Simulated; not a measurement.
System: AlN (honeycomb monolayer).

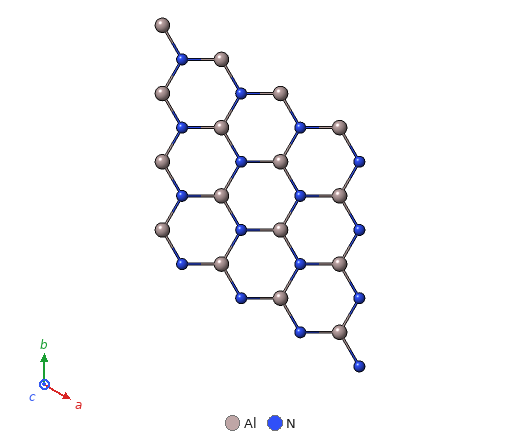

The structure (aluminium light grey, nitrogen blue). 4×4×1 cells are drawn.

The cell holds 2 atoms: 1 Al and 1 N. Its edges and angles: a = 3.126 Å, b = 3.126 Å, c = 23.200 Å, α = 90.0°, β = 90.0°, γ = 120.0°. Vacuum lies along c.

```
Al N
1.0
     3.12646    0.00000    0.00000
    -1.56323    2.70759    0.00000
     0.00000    0.00000   23.20000
Al N
1 1
Direct
  0.33333 0.66667 0.50000
  0.66667 0.33333 0.50000
```

The structure was relaxed with PBE. The runs that relaxed it are not among those shown.

Gaps computed with an electronic-structure code without a self-energy: PBE 2.91 eV and PBE0 4.74 eV.

What gap should G0W0 on PBE give (6×6×1 mesh, 380 empty bands, screening to 90 eV, PAW set soft_1 files)?

About 5.31 eV: on its mesh the run moves the gap from 2.90 eV by +2.40 eV. Among the scalar-relativistic levels given, PBE0 is nearest (−0.57 eV). Bands and cutoff are finite, so the gap is not at the basis limit. The miss can reach some tenths of an eV and take either sign; the mesh is an error of its own. The mesh in the plane is coarse for a sheet; gap and any exciton binding can still move on denser ones.

Measured cost of the runs behind these results (AlN, 2 atoms, cutoff 420 eV), all on 4 threads of Arm Neoverse V1, shared host:

| run | level | k-mesh | empty bands | screening cutoff | frequencies | wall time |
| --- | --- | --- | --- | --- | --- | --- |
| SCF and bands | PBE | 9×9×1 | – | – | – | 1.8 s |
| G0W0 | PBE | 6×6×1 | 380 | 90 eV | contour deformation | 91 s |
| SCF and bands | PBE0 | 6×6×1 | – | – | – | 15 s |

[Paths, hosts, dates, memory and timing lines, banners, echoed tables and standing remarks are left out of the program output.]

[Logs are printed without paths, hosts, clocks, repeated set-up lines and the standing remarks that a program may print on its own settings, such as how far it seeks lower states.]

[Runs of the session that timed out or met a known fault of the program may be left out.]

[Cells called generated may have been cut or substituted from an entry of the Crystallography Open Database or the Materials Project.]

[Hosts, paths, dates, database ids (printed as entryN), source tags and the programs' standing remarks are cut or masked in the printed files.]
